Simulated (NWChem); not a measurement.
Run report: ZnN2H4, energy and gradient calculation

ZnN2H4 (Zn(NH2)2), SMILES [NH2][Zn][NH2], computed with HF/3-21G, RHF (NWChem 7.3.0).

The geometry comes from this level: GFN2-xTB.

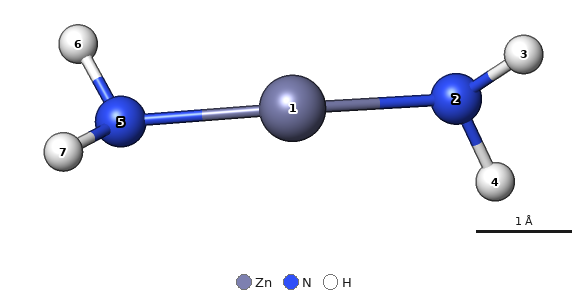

**Figure 1.** The structure (ball-and-stick view, seen on its broad side; atoms are numbered from 1 in the order of the input). Sticks mark near contacts. Bond lengths as drawn: H–N 1.01 Å and N–Zn 1.83 to 1.84 Å.

Results in brief:

| quantity | value |
| --- | --- |
| outcome | converged |
| total energy | −1879.623714 hartree |
| basis functions | 53 |
| largest force | 1.548 eV/Å |
| hardware | 1 thread of AMD EPYC (Zen 4), 16 GiB of memory available, shared host |
| wall time | 3.3 s |
| peak memory | 0.097 GiB |

Input:
```
start struct
title "H4N2Zn gradient"
memory stack 880 mb heap 220 mb global 1100 mb
geometry units angstrom noautosym nocenter noautoz
  load struct.xyz
end
basis spherical bse
  Zn library 3-21G
  N library 3-21G
  H library 3-21G
end
scf
  thresh 1e-08
  maxiter 80
  print low
end
task scf gradient
```

File struct.xyz:
```
7
H4N2Zn gradient
Zn    -0.228900     0.198370    -0.000690
N      0.225390     0.008730     1.768730
H      0.075340     0.772090     2.412400
H     -0.125260    -0.819900     2.230130
N     -0.019080    -0.225880    -1.772540
H      0.832250     0.107520    -2.204650
H     -0.759750    -0.040940    -2.433370
```

Launched with:
```bash
nwchem struct.nw > struct.out
```

The program's output:
```
Northwest Computational Chemistry Package (NWChem) 7.3.0
             --------------------------------------------------------

           Job information
           ---------------

    nwchem branch   = 7.3.0
    use scalapack   = T
    input           = struct.nw
    prefix          = struct.
    data base       = ./struct.db
    status          = startup
    nproc           =        1

           Memory information
           ------------------

    heap     =     28835836 doubles =      220.0 Mbytes
    stack    =    115343361 doubles =      880.0 Mbytes
    global   =    144179200 doubles =     1100.0 Mbytes (distinct from heap & stack)
    total    =    288358397 doubles =     2200.0 Mbytes
    verify   = yes
    hardfail = no

           Directory information
           ---------------------

  0 permanent = .
  0 scratch   = .

                                NWChem Input Module
                                -------------------

                                  H4N2Zn gradient
                                  ---------------

 Scaling coordinates for geometry "geometry" by  1.889725989
 (inverse scale =  0.529177249)

                             Geometry "geometry" -> ""
                             -------------------------

 Output coordinates in angstroms (scale by  1.889725989 to convert to a.u.)

  No.       Tag          Charge          X              Y              Z
 ---- ---------------- ---------- -------------- -------------- --------------
    1 Zn                  30.0000    -0.22890000     0.19837000    -0.00069000
    2 N                    7.0000     0.22539000     0.00873000     1.76873000
    3 H                    1.0000     0.07534000     0.77209000     2.41240000
    4 H                    1.0000    -0.12526000    -0.81990000     2.23013000
    5 N                    7.0000    -0.01908000    -0.22588000    -1.77254000
    6 H                    1.0000     0.83225000     0.10752000    -2.20465000
    7 H                    1.0000    -0.75975000    -0.04094000    -2.43337000

      Atomic Mass
      -----------

      Zn                63.929100
      N                 14.003070
      H                  1.007825

 Effective nuclear repulsion energy (a.u.)     173.3592880012

            Nuclear Dipole moment (a.u.)
            ----------------------------
        X                 Y               Z
 ---------------- ---------------- ----------------
   -10.2049927698     8.4089404985    -0.0809936559

            XYZ format geometry
            -------------------
     7
 geometry
 Zn                   -0.22890000     0.19837000    -0.00069000
 N                     0.22539000     0.00873000     1.76873000
 H                     0.07534000     0.77209000     2.41240000
 H                    -0.12526000    -0.81990000     2.23013000
 N                    -0.01908000    -0.22588000    -1.77254000
 H                     0.83225000     0.10752000    -2.20465000
 H                    -0.75975000    -0.04094000    -2.43337000

 ==============================================================================
                                internuclear distances
 ------------------------------------------------------------------------------
       center one      |      center two      | atomic units |  angstroms
 ------------------------------------------------------------------------------
    2 N                |   1 Zn               |     3.47072  |     1.83662
    3 H                |   2 N                |     1.90810  |     1.00972
    4 H                |   2 N                |     1.91084  |     1.01117
    5 N                |   1 Zn               |     3.46571  |     1.83398
    6 H                |   5 N                |     1.91100  |     1.01126
    7 H                |   5 N                |     1.90805  |     1.00970
 ------------------------------------------------------------------------------
                         number of included internuclear distances:          6
 ==============================================================================

 ==============================================================================
                                 internuclear angles
 ------------------------------------------------------------------------------
        center 1       |       center 2       |       center 3       |  degrees
 ------------------------------------------------------------------------------
    2 N                |   1 Zn               |   5 N                |   151.47
    1 Zn               |   2 N                |   3 H                |   119.96
    1 Zn               |   2 N                |   4 H                |   116.00
    3 H                |   2 N                |   4 H                |   106.09
    1 Zn               |   5 N                |   6 H                |   115.65
    1 Zn               |   5 N                |   7 H                |   120.40
    6 H                |   5 N                |   7 H                |   106.11
 ------------------------------------------------------------------------------
                            number of included internuclear angles:          7
 ==============================================================================

                      Basis "ao basis" -> "" (spherical)
                      -----
  [basis functions not shown]

 Summary of "ao basis" -> "" (spherical)
 ------------------------------------------------------------------------------
       Tag                 Description            Shells   Functions and Types
 ---------------- ------------------------------  ------  ---------------------
 Zn                          3-21G                  11       27   5s4p2d
 N                           3-21G                   5        9   3s2p
 H                           3-21G                   2        2   2s

                                 NWChem SCF Module
                                 -----------------

                                  H4N2Zn gradient

  ao basis        = "ao basis"
  functions       =    53
  atoms           =     7
  closed shells   =    24
  open shells     =     0
  charge          =   0.00
  wavefunction    = RHF
  input vectors   = atomic
  output vectors  = ./struct.movecs
  use symmetry    = F
  symmetry adapt  = F

 Forming initial guess at       0.0s

 Starting SCF solution at       0.1s

       Final RHF  results
       ------------------

         Total SCF energy =  -1879.623714345184
      One-electron energy =  -2971.479008227632
      Two-electron energy =    918.496005881247
 Nuclear repulsion energy =    173.359288001201

        Time for solution =      2.0s

                              NWChem Gradients Module
                              -----------------------

                         RHF ENERGY GRADIENTS

    atom               coordinates                        gradient
                 x          y          z           x          y          z
   1 Zn     -0.432558   0.374865  -0.001304   -0.017282   0.016227  -0.000655
   2 N       0.425925   0.016497   3.342415    0.025818  -0.007833   0.013353
   3 H       0.142372   1.459039   4.558775   -0.007753  -0.000558  -0.000591
   4 H      -0.236707  -1.549386   4.214335   -0.006900   0.002609   0.001532
   5 N      -0.036056  -0.426851  -3.349615    0.007780  -0.025244  -0.012641
   6 H       1.572724   0.203183  -4.166184   -0.002300   0.006940  -0.001637
   7 H      -1.435719  -0.077365  -4.598403    0.000637   0.007859   0.000639

 Task  times  cpu:        2.6s     wall:        2.6s
 Total times  cpu:        2.6s     wall:        2.6s
```
